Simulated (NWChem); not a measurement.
# ULC-wPBE (HJS form)/6-311G(d,p) run of CH3N (SMILES C[N])

What is the energy difference between two shapes of CH3N at ULC-wPBE (HJS form)/6-311G**? 

Program for the calculation: NWChem 7.3.0.

### 1 The structure to begin with

CH3N: 5 atoms, total charge 0, spin state triplet. SMILES: `C[N]`. The shape is that of a GFN2-xTB optimisation.

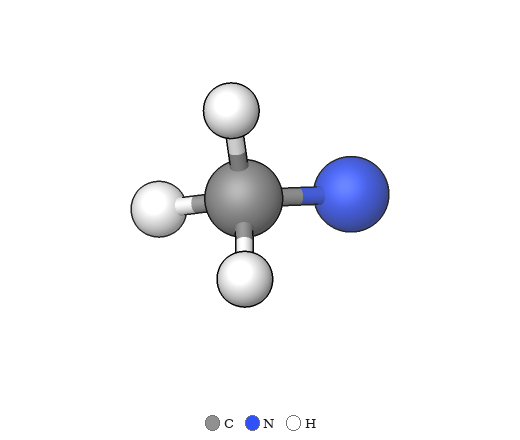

The structure, seen from a chosen angle (carbon grey, nitrogen blue, hydrogen white).

### 2 The energy at ULC-wPBE (HJS form)/6-311G(d,p)

ch3n.nw

```
start ch3n
memory total 2200 mb

geometry units angstroms noautoz
  C       -0.026140      -0.009290      -0.007100
  N        1.205850       0.428790       0.326800
  H       -0.811210       0.665380       0.379200
  H       -0.148300      -0.068860      -1.103600
  H       -0.220190      -1.016020       0.404710
end

basis spherical
  * library 6-311G**
end

dft
  xc xwpbe 1.00 cpbe96 1.0 hfexch 1.00
  cam 0.4 cam_alpha 0.00 cam_beta 1.00
  mult 3
  grid medium
  direct
  iterations 150
end

task dft energy
```

Run with:

```sh
$ nwchem ch3n.nw > ch3n.out
```

Standard output (excerpt; [...] marks lines left out):

```text
[...]
 Group name             C3
[...]
          Wavefunction type:  spin polarized.
          No. of atoms     :     5
          No. of electrons :    16
[...]
          Charge           :     0
          Spin multiplicity:     3
[...]
          AO basis - number of functions:    54
[...]
              XC Information
              --------------
                     Hartree-Fock (Exact) Exchange  1.000
                     LC-wPBE(h)Exchange Functional  1.000
            Perdew 1991 LDA Correlation Functional  1.000 local
           PerdewBurkeErnz. Correlation Functional  1.000 non-local
[...]
 Warning - the HOMO and LUMO are degenerate and you are using symmetry.
 This can lead to non-variational energies and poor convergence.
[...]
 d= 0,ls=0.0,diis     1    -94.4516300072 -1.26D+02  2.93D-03  9.05D-02     0.3
[...]
 d= 0,ls=0.0,diis     8    -94.5001059275 -2.69D-07  7.17D-06  6.93D-08     2.2
[...]
         Total DFT energy =      -94.500105927546
      One electron energy =     -189.132115965867
           Coulomb energy =       76.528827041272
    Exchange-Corr. energy =      -13.347653667761
 Nuclear repulsion energy =       31.450836664810
[...]
      <S2> =      2.0084 (Exact =     2.0000)
[...]
```

Wall time 2.7 s (1 thread of Intel Xeon 6975P-C (Granite Rapids), shared host); peak memory 0.1 GiB.

### 3 The distorted shape, same level

ch3n.nw

```
start ch3n
memory 2200 mb
geometry noautoz
   C     -0.074258     0.017349     0.037989
   N      1.274241     0.591486     0.261571
   H     -0.796196     0.681375     0.334488
   H     -0.197083    -0.111495    -1.099387
   H     -0.234395    -1.060381     0.436773
end
basis spherical
   * library 6-311G**
end
dft
   xc xwpbe 1.00 cpbe96 1.0 hfexch 1.00
   cam 0.4 cam_alpha 0.00 cam_beta 1.00
   mult 3
   grid medium
   direct
   maxiter 150
end
task dft energy
```

Run with:

```sh
$ nwchem ch3n.nw > ch3n.out
```

Standard output (excerpt; [...] marks lines left out):

```text
[...]
          Wavefunction type:  spin polarized.
          No. of atoms     :     5
          No. of electrons :    16
[...]
          Charge           :     0
          Spin multiplicity:     3
[...]
          AO basis - number of functions:    54
[...]
              XC Information
              --------------
                     Hartree-Fock (Exact) Exchange  1.000
                     LC-wPBE(h)Exchange Functional  1.000
            Perdew 1991 LDA Correlation Functional  1.000 local
           PerdewBurkeErnz. Correlation Functional  1.000 non-local
[...]
 d= 0,ls=0.0,diis     1    -94.4441325830 -1.24D+02  2.99D-03  9.96D-02     0.7
[...]
 d= 0,ls=0.0,diis     8    -94.4902792525 -2.69D-07  6.69D-06  5.27D-08     4.9
[...]
         Total DFT energy =      -94.490279252531
      One electron energy =     -185.604745444991
           Coulomb energy =       74.744554718632
    Exchange-Corr. energy =      -13.280229051787
 Nuclear repulsion energy =       29.650140525614
[...]
      <S2> =      2.0075 (Exact =     2.0000)
[...]
```

It took 5.7 s on 1 thread of Intel Xeon 6975P-C (Granite Rapids), shared host; peak memory 0.11 GiB.

### 4 Outcome

At ULC-wPBE (HJS form)/6-311G**:

| quantity | value |
| --- | --- |
| first shape: total energy | -94.50011 Eh |
| first shape: dipole moment | 2.27 D |
| first shape: HOMO energy (highest over α and β) | -10.61 eV |
| first shape: LUMO energy (lowest over α and β) | 1.12 eV |
| first shape: ⟨S²⟩ | 2.008 |
| distorted shape: total energy | -94.49028 Eh |
| distorted shape: dipole moment | 2.14 D |
| distorted shape: HOMO energy (highest over α and β) | -10.94 eV |
| distorted shape: LUMO energy (lowest over α and β) | 1.00 eV |
| distorted shape: ⟨S²⟩ | 2.007 |
| energy change with the atoms displaced | 0.267 eV |

What this shows: With the atoms displaced the energy rises by 0.27 eV (25.8 kJ/mol). The first shape isn't relaxed at this level, so the change isn't measured from a minimum.
